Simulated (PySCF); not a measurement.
Input file:

```
{"job": {"kind": "epr", "basis": "pcH-1"}, "charge": 0, "multiplicity": 2}
O      1.589795    -0.523595     1.899773
C      0.571021    -0.086029     1.260830
C     -0.375483    -1.033765     0.449717
C      0.517114    -1.352269    -0.706701
C      1.247416    -0.267085    -0.983941
C      0.846676     0.829125    -0.068701
C     -0.598499     1.227224    -0.399737
C     -1.427315    -0.025720    -0.052173
H     -0.024580     0.606918     1.898876
H     -0.780486    -1.886783     0.986559
H      0.559958    -2.309328    -1.193048
H      2.021512    -0.167168    -1.723243
H      1.547535     1.646748     0.062989
H     -0.904873     2.091315     0.189216
H     -0.680646     1.491035    -1.454266
H     -2.147846     0.184335     0.738503
H     -1.968298    -0.412928    -0.914565
```

Command:

```sh
OMP_NUM_THREADS=1 python probes_run.py task.json out
```

Geometry: GFN2-xTB.

Theory: UKS B3LYP, pcH-1 on C H O, non-relativistic, mean-field spin-orbit, GIAO in PySCF 2.14.0, density-fitted response routines.

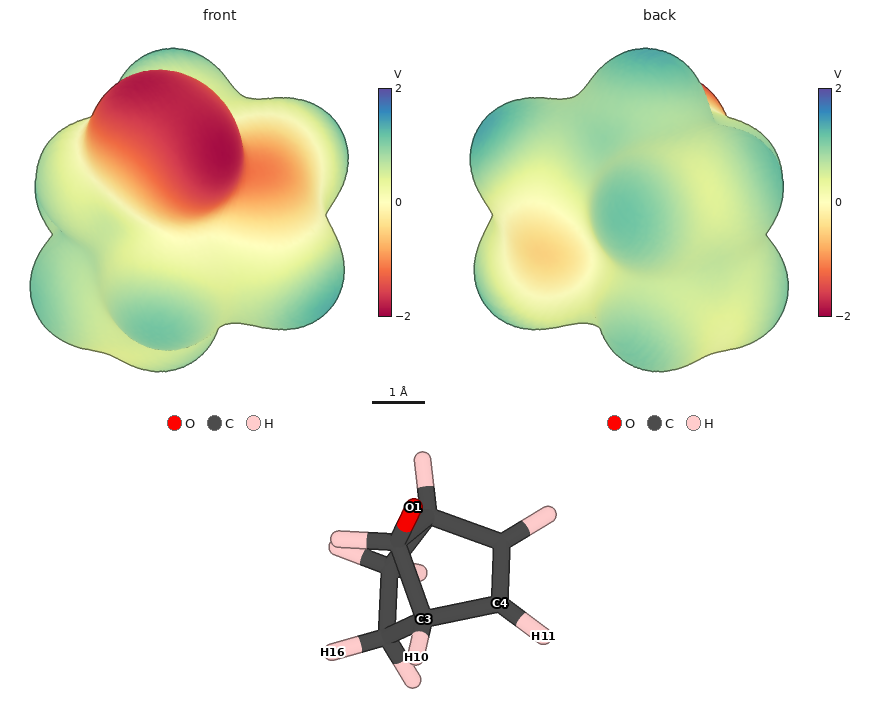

C₇H₉O (doublet). The electrostatic potential painted on the density surface at 0.004 e/bohr³, seen from the front and from behind; the colour scale runs from red (negative) to blue (positive). The bare structure is drawn below in the same view.

> Which sites attract a positive test charge, and which a negative one?

A positive charge is drawn to the negative regions and a negative charge to the positive ones. The most negative region (about −1.9 V, or −44 kcal/mol for a unit charge) lies over O1, the most positive (about +1.3 V, or +30 kcal/mol for a unit charge) over H11, H12 and H13. O1 is a likely acceptor of a hydrogen bond.

Run time: the PySCF run behind this (17 atoms in its input) took 1.8 min (wall time) on one thread of Arm Neoverse V2, with a peak memory of 1 GiB. The host was shared, so the time is rough.
